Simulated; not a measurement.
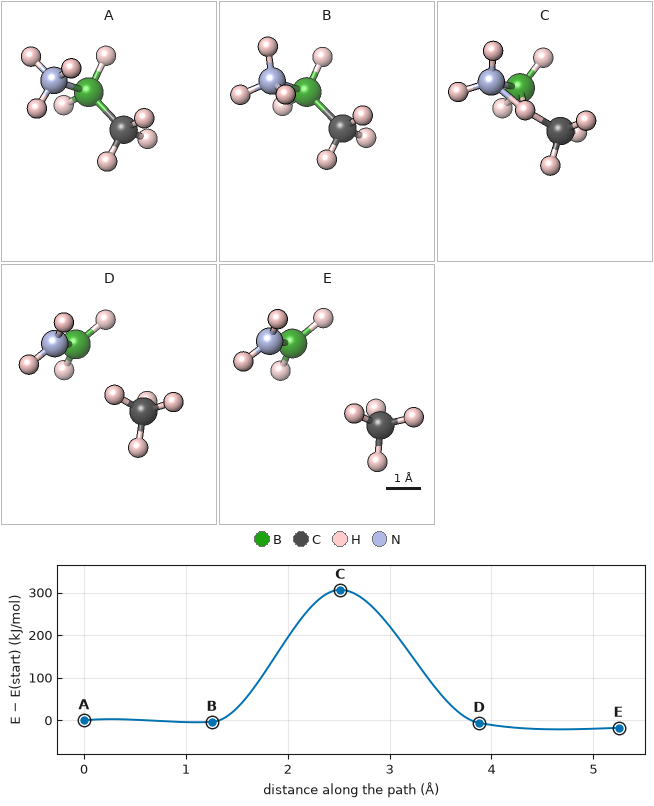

NEB run on CH₈BN. Images are numbered from 0 (start) to 4 (end). Frames A to E are images 0, 1, 2, 3, 4. Style: ball-and-stick. Shown from a free direction.

Level of theory: RHF/STO-3G. Settings: 3 movable images; climbing image.

### Describe the mechanism and the energy profile.

Breaking: B–C (1.61 → 3.63 Å), H–N (1.02 → 3.30 Å). Forming: C–H (2.82 → 1.09 Å). The highest point, image 2, lies 306.4 kJ/mol above the start and 324.0 kJ/mol above the end; the end is at −17.6 kJ/mol relative to the start. The band converged in 23 iterations. The largest component of the band force went from 7.8 to 0.027 eV/Å. The climbing image converged on the top of the path. The largest force component is 1.76 eV/Å at the start and 1.50 eV/Å at the end; unless such forces sit on atoms held in place, that end is no minimum, and the barrier measured from it can be far off.

Limits of the set-up: STO-3G is a minimal basis, so the numbers are rough.

The run took 20 s on 2 threads of Arm Neoverse V1 (shared host).
